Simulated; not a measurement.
## Electronic structure of C$_{6}$H$_{18}$GaP in real space

The calculation's input:

```
crystal:
  periodic: [false, false, false]
  atoms:
    - {symbol: Ga, position_ang: [-0.001473, -0.004535, -0.547399]}
    - {symbol: P, position_ang: [0.005570, 0.020321, 2.086695]}
    - {symbol: H, position_ang: [-1.010549, 0.714547, 2.799702]}
    - {symbol: H, position_ang: [1.112590, 0.565063, 2.794213]}
    - {symbol: H, position_ang: [-0.078384, -1.198775, 2.814408]}
    - {symbol: C, position_ang: [1.983740, -0.006996, -0.772777]}
    - {symbol: C, position_ang: [2.687172, -1.243951, -0.209619]}
    - {symbol: H, position_ang: [2.406023, 0.913961, -0.328970]}
    - {symbol: H, position_ang: [2.190168, 0.076760, -1.857132]}
    - {symbol: H, position_ang: [3.783658, -1.219541, -0.348722]}
    - {symbol: H, position_ang: [2.511637, -1.361047, 0.876617]}
    - {symbol: H, position_ang: [2.321493, -2.170648, -0.683547]}
    - {symbol: C, position_ang: [-0.994840, 1.712968, -0.781882]}
    - {symbol: C, position_ang: [-0.271276, 2.947086, -0.238381]}
    - {symbol: H, position_ang: [-1.999454, 1.622268, -0.328034]}
    - {symbol: H, position_ang: [-1.180382, 1.838131, -1.866024]}
    - {symbol: H, position_ang: [-0.842213, 3.882632, -0.383232]}
    - {symbol: H, position_ang: [-0.073266, 2.865797, 0.847228]}
    - {symbol: H, position_ang: [0.710119, 3.088899, -0.721953]}
    - {symbol: C, position_ang: [-0.994443, -1.726563, -0.748505]}
    - {symbol: C, position_ang: [-2.418426, -1.710486, -0.188186]}
    - {symbol: H, position_ang: [-0.407852, -2.545203, -0.291128]}
    - {symbol: H, position_ang: [-1.022874, -1.963628, -1.829451]}
    - {symbol: H, position_ang: [-2.944153, -2.674910, -0.313759]}
    - {symbol: H, position_ang: [-2.434358, -1.483688, 0.894751]}
    - {symbol: H, position_ang: [-3.038228, -0.938449, -0.674933]}
basis:
  gaussian: {orbitals: def2-TZVP, initial_orbitals: start.molden}
hamiltonian: {xc: pbe0, dispersion: d4}
scf: {omitted_lower_state_checks: [starts]}
output: {forces: true, orbitals: {seedname: orbitals}}
```

Launched as:

```sh
dft run in.yaml --threads 4 --pin off --events-out ev --progress --plain --max-ram 6963MiB
```

Geometry: r2SCAN-D4/def2-SVP.

All numbers below come from RKS PBE0-D4/def2-TZVP.

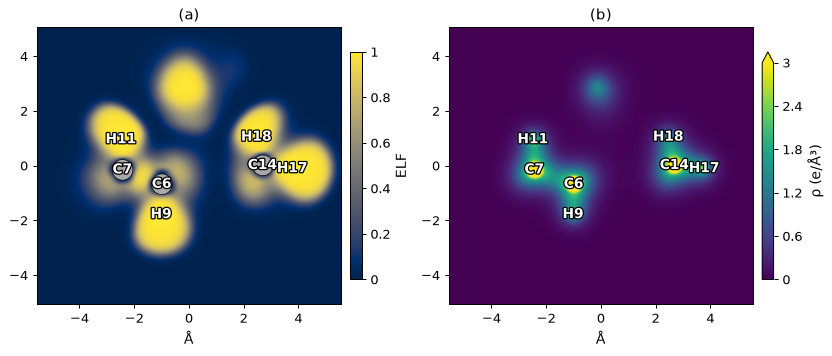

Figure 1. (a) ELF; (b) total electron density on the plane of atoms C7, C6 and H9. Grey discs cover the atomic cores in the ELF map.

What does the map show?

Atoms in the plane: C and H. C–C (1.53 Å): ρ at the midpoint is about 1.6 e/Å³; the ELF peaks at about 0.95 between the atoms, as expected for a covalent bond. C–H (1.11 Å): ρ is about 1.9 e/Å³ halfway; the ELF climbs to about 1 towards the hydrogen, as it does in any bond to H (a covalent bond by its length).

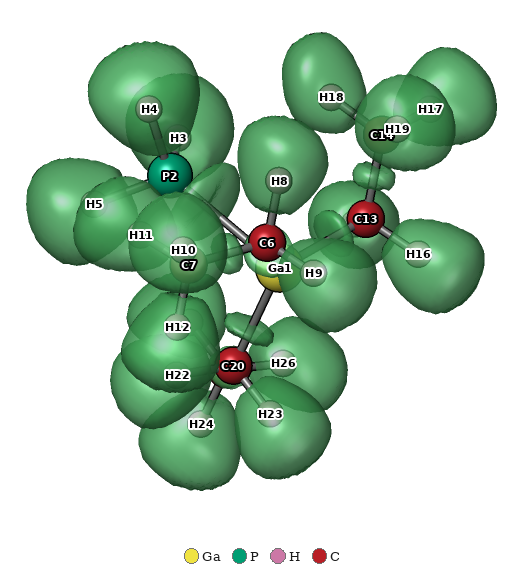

Figure 2. Isosurface of the electron localisation function at 0.85 (green), seen at an oblique angle. Only the valence region is drawn (cores and ρ < 0.01 e/Å³ removed).

Where are the electrons localised?

At this value the surface marks out three regions between bonded C–C atoms (shared pairs), 18 regions around hydrogen nuclei, three lobes of the valence shell of C pointing towards Ga (polar bonds) and one lobe of the valence shell of P pointing towards Ga (polar bonds).


 C–Ga (2.00 Å): the ELF peaks at about 0.90 in the valence shell of C, 0.7 Å from its nucleus, and is about 0.55 at the midpoint.

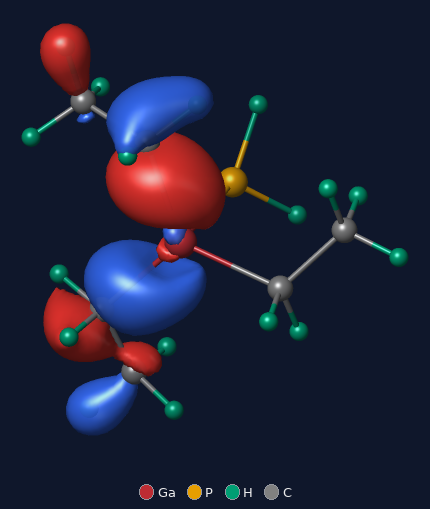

Figure 3. The HOMO at ±0.15 Å⁻³ᐟ² (blue and red are the two phases), seen at a tilt.

Describe this orbital and give its energy.

By Hirshfeld shares it lies mainly on C6 (about 25 %), C20 (about 25 %) and Ga1 (about 20 %). It is one of a degenerate set, so its orientation is arbitrary. Its energy is −6.50 eV.

Run time: the PBE0-D4/def2-TZVP single point behind this (26 atoms in its input) needed 16 s of wall time on 4 threads of Intel Xeon Platinum 8488C. The host was shared, so the time is rough. The program was a development build.
